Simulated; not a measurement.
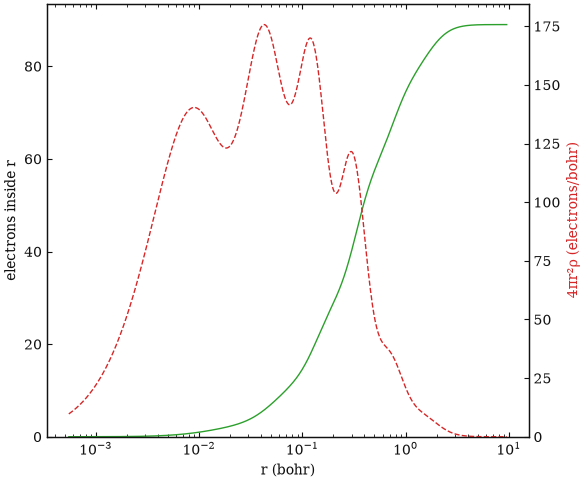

The protactinium ion Pa²⁺ in the configuration [Rn] 5f2 6d1 (open shells shared over both j by 2j + 1). Method: Dirac Kohn-Sham, Slater X-alpha with alpha = 0.674, spin-unpolarised, spherical densities, point nucleus; computed with the in-house radial solver.

The plot shows the number of electrons inside radius r (solid) and the radial density 4πr²ρ (dashed).

> Read the plot.

The count levels off at 89 electrons. Half of them lie within 0.337 bohr, 90 % within 1.38 bohr and 99 % within 2.93 bohr. The radial density has minima at 0.0183, 0.0753 and 0.213 bohr, where the count stands at 2.1, 10.9 and 30.2; these part the shells that the density resolves.

Cost: the run behind this took 0.25 s of wall time on one thread (processor not recorded).
